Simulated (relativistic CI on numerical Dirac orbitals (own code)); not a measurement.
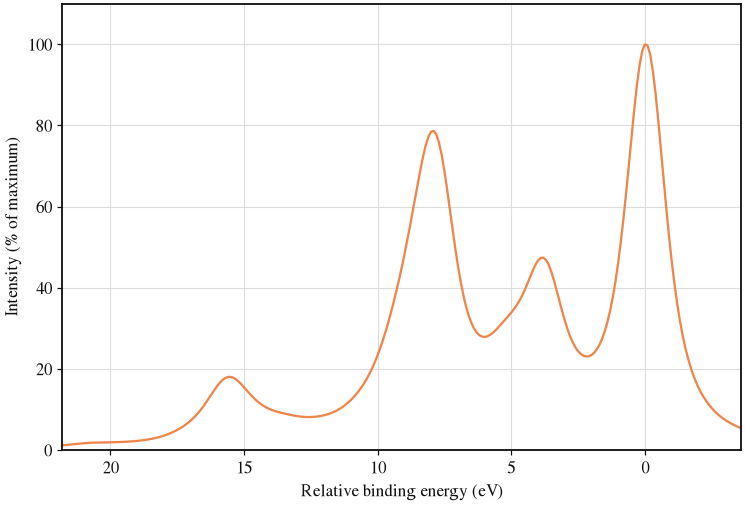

3s photoemission of nominal V²⁺ (d³) with Δ = 3.9, U_dd = 6.1, U_pd = 6.9, 10Dq = −0.35 (ligand 0), V(eg) = 1.2, V(t2g) = −2.04 eV, final-state hopping scaled by 0.8. Charge-transfer multiplet model of a cubic metal–ligand cluster, up to 2 ligand holes (L), atomic integrals computed for Dirac–Coulomb–Breit ions and scaled by 0.8, 20 K, Voigt broadening (Lorentzian 1.4 eV, Gaussian 0.8 eV). Energies are counted from the highest peak in the lower part of the range.

Question: Describe the spectrum and the ground state.

Answer: The main maxima lie at 0.0 eV (100), 3.8 eV (47), 7.9 eV (79) and 15.5 eV (18), heights in % of the largest. The ground state is 57 % d³, 39 % d⁴L and 5 % d⁵L², with 3.48 d electrons and S = 1.50.

Caveat: exchange splitting of an s hole is too large without intra-shell correlation.
